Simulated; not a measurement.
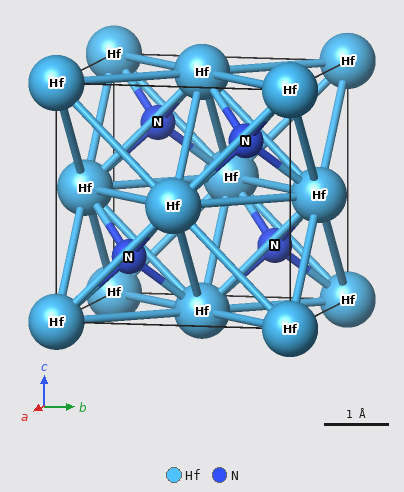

Figure 1. The input geometry (ball-and-stick view of the cell 4 times as large as that of the calculation, set on its symmetry axes, seen slightly off an axis). An atom can appear more than once, as a periodic image. Near neighbours in the periodic cell (some may lie outside the picture): Hf has 12 Hf at 2.66 Å and 4 N at 1.63 Å; N has 4 Hf at 1.63 Å.

# Single-point calculation, with input and output: HfN

System: HfN (F-43m, 2 atoms in the cell).
Method: DFT, PBE, all-electron LAPW.

**Input**
```yaml
crystal:
  lattice:
    - [0.0, 1.8835139047, 1.8835139047]
    - [1.8835139047, 0.0, 1.8835139047]
    - [1.8835139047, 1.8835139047, 0.0]
  atoms:
    - { symbol: Hf, position: [0.0, 0.0, 0.0] }
    - { symbol: "N", position: [0.25, 0.25, 0.25] }
  symmetry: { detect: false }
kpoints:
  mp_grid: { grid: [21, 21, 21] }
scf:
  occupations: { method: fermi_dirac, width: 0.08 }
hamiltonian:
  xc: pbe
  pseudopotentials: { kind: all_electron, lapw: { basis_error: 0.001 } }
output:
  forces: true
  stress: true
  eigenvalues: true
  populations: true
```

Launched with:
```bash
dft run input.yaml --threads 1 --pin off --max-ram 2048MiB --backend cpu --events-out ev --progress --plain --runs-dir out
```

**The program's output**
```
Hf: projections on atomic orbitals take those of the free atom 1s2 2s2 2p6 3s2 3p6 3d10 4s2 4p6 4d10 4f14 5s2 5p6 5d2 6s2, of charge +0.00 (hamiltonian.pseudopotentials.projection_atoms)
N: projections on atomic orbitals take those of the free atom 1s2 2s2 2p3, of charge +0.00 (hamiltonian.pseudopotentials.projection_atoms)
LAPW: plane waves up to 13.537 Å⁻¹, error target 1.0e-3 eV per atom; small_component_spin mean_spin; N in spheres of 0.653 Å, 7 of its electrons in bands, Dirac shells []; Hf in spheres of 0.978 Å, 44 of its electrons in bands, Dirac shells [] (how accurate: hamiltonian.pseudopotentials.lapw.basis_error, Limitations)
Engine: dft, aarch64-unknown-linux-gnu
Pseudopotentials: kind: all_electron
Pseudopotential: Hf, LAPW, valence charge 44, lapw/all_electron/scalar/gaussian/Hf, Koelling and Harmon's equation, gaussian nucleus
Pseudopotential: N, LAPW, valence charge 7, lapw/all_electron/scalar/gaussian/N, Koelling and Harmon's equation, gaussian nucleus
Functional definition: PBE
  parameter kappa = 0.804
  parameter beta = 0.06672455060314922
  exchange = pbe_x(kappa = kappa, mu = beta*pi^2/3)
  correlation = pbe_c(beta = beta)
Error: memory limit exceeded: the `scf loop` phase needs 12.80 GiB against the run's memory maximum of 2.00 GiB; largest carriers: full-potential basis 6.92 GiB, full-potential states 3.25 GiB, wavefunctions 1.85 GiB, full-potential band sums 0.29 GiB, unmodelled-tail allowance 0.28 GiB; a smaller basis.ecutwfc or, where none is typed, a larger hamiltonian.pseudopotentials.lapw.basis_error lowers the `full-potential` rows, and so do fewer k-points and bands; a later phase of this entry needs more than this one; a spill directory would not be enough: with 4631 of 4631 wavefunction blocks spilled the largest phase would still need 10.96 GiB
with nothing else changed it takes a maximum of at least 12.81 GiB, with nothing to spare, and 14.09 GiB leaves up to a tenth: --max-ram 14.09GiB where that set the maximum, else more of the term that did, and with no share typed, where 14.09 GiB is over 0.88 of the host's memory or its container's limit, a share of 0.88 or more that holds the maximum too (--max-ram-frac F), where one does; The budget is ten elevenths of this run's memory maximum, which was set by `override`, `--max-ram`. Only more of that lifts it, as far as the next of its terms, where there is one: `probe`, the memory found free on the host or within its container's limit (plus what this process already holds); `hard-limit-fraction`, `--max-ram-frac`'s share of the host's memory or its container's limit, at most the whole. Or run on fewer --threads (every phase holds memory for each worker), or reduce the deck (k-points, bands, cutoff, basis.xc_grid; a resume cannot: its deck is fixed); --dry-run prints the memory plan (there is none under scf.eigensolver.kind: dense, nor of a phonons: deck that is refused for the q-mesh of its integrals; under relax.cell it leaves out what runs after the relaxation; the manual's page Python interface lists what else it leaves out, under The engine at run.memory_plan())
```

**What the run reported**

- outcome: refused by the program
- space group (tolerance 0.01 Å): F-43m (216)
- hardware: 1 thread of Arm Neoverse V1, 112 GiB of memory available, shared host

Settings chosen away from the usual ones: crystal.symmetry = {"detect": false}, kpoints.mp_grid.grid = [21, 21, 21]. The program refused the input: “memory limit exceeded: the `scf loop` phase needs 12.80 GiB against the run's memory maximum of 2.00 GiB; largest carriers: full-potential basis 6.92 GiB, full-potential states 3.25 GiB, wavefunctions 1.85 GiB, full-potential band sums 0.29 GiB, unmodelled-tail allowance 0.28 GiB …”

The run behind this (2 atoms in its input) lasted 2.4 s of wall time on one thread of Arm Neoverse V1. The machine was shared, so the time is rough. The program was a development build.
